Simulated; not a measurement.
```xyz
6

Ge   -0.0661   -0.1212   -0.2922
O    -0.0778   -0.1302    1.4550
H     0.3509    0.6439    1.8413
Cl    1.9290   -0.1090   -1.0467
Cl   -1.0669    1.6007   -1.0564
Cl   -1.0691   -1.8843   -0.9010
```

Geometry: PBE0-D4/def2-SVP.

Theory: RKS PBE0-D4/def2-TZVP.

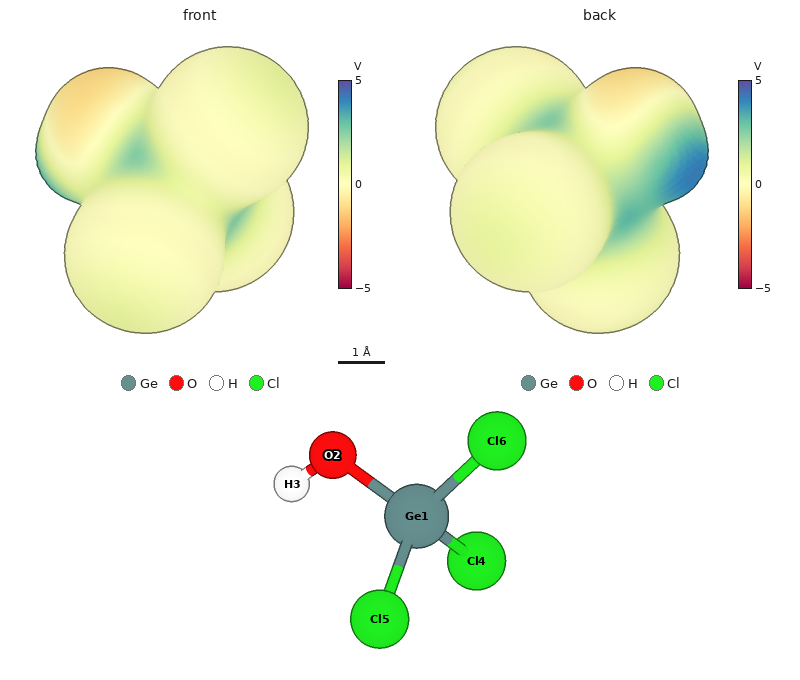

Cl$_{3}$GeHO (Ge(OH)Cl3). The molecular electrostatic potential painted on the density surface at 0.004 e/bohr³, seen from the front and from behind; red is negative and blue positive. The bare structure is drawn below in the same view.

Question: Describe the electrostatic potential map.

Answer: The most negative region (about −1.1 V) lies over O2, the most positive (about +4.1 V) over H3. Cl4 shows a σ-hole: about +0.8 V at the tip opposite its bond, against about 0.0 V on its flanks. Cl5 shows a σ-hole: about +0.8 V at the tip opposite its bond, against about 0.0 V on its flanks. Cl6 shows a σ-hole: about +0.8 V at the tip opposite its bond, against about 0.0 V on its flanks. O2 is a likely acceptor of a hydrogen bond.

Run time: the PBE0-D4/def2-TZVP single point behind this (6 atoms in its input) took 12 s (wall time) on 4 threads of Intel Xeon at 2.5 GHz. Command: `dft run in.yaml --threads 4 --pin off --events-out ev --progress --plain --max-ram 3916MiB`. The host was shared, and the program was a development build.
